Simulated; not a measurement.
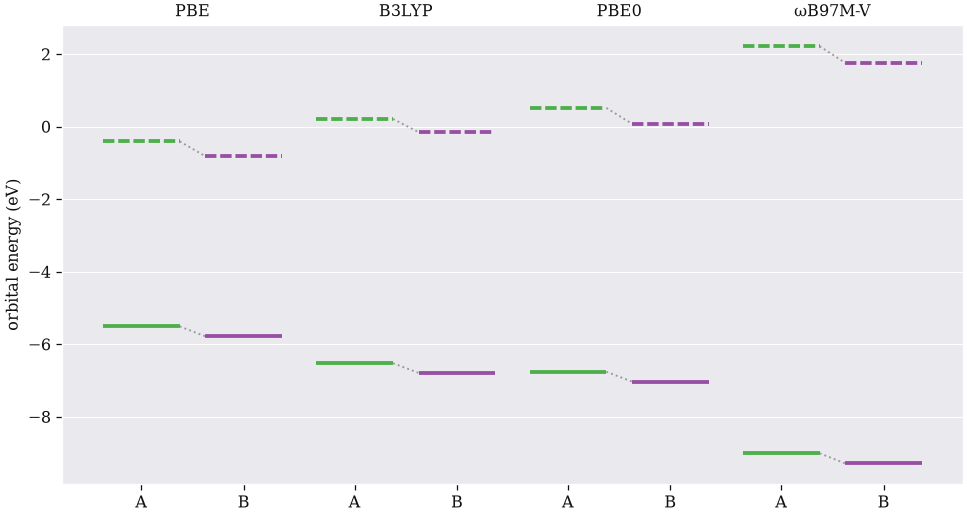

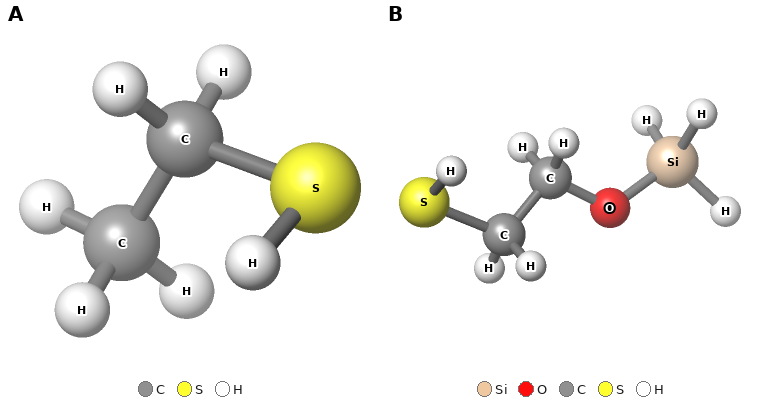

One change: A, C₂H₆S (SMILES CCS), becomes B, C₂H₈OSSi (SMILES [SiH3]OCCS). H on C is replaced by SiH₃O (bound through O). HOMO (solid) and LUMO (dashed) computed in def2-TZVPP at PBE0-D4/def2-TZVP geometries, both minima by their frequencies, gas phase. Empty levels above zero depend strongly on the basis.

> What does the change do to HOMO and LUMO?

PBE: the HOMO falls by 0.27 eV, the LUMO falls by 0.41 eV, and the separation goes from 5.10 to 4.97 eV. B3LYP: the HOMO falls by 0.27 eV, the LUMO falls by 0.37 eV, and the separation goes from 6.74 to 6.64 eV. PBE0: the HOMO falls by 0.27 eV, the LUMO falls by 0.44 eV, and the separation goes from 7.27 to 7.11 eV. ωB97M-V: the HOMO falls by 0.28 eV, the LUMO falls by 0.46 eV, and the separation goes from 11.22 to 11.04 eV.

> Do the functionals agree on the effect?

They agree on the direction for both levels; the HOMO shift lies between −0.28 and −0.27 eV and the LUMO shift between −0.46 and −0.37 eV, while the separations themselves differ by up to 6.1 eV between functionals.

Known limits of this run: one conformer of each flexible molecule.
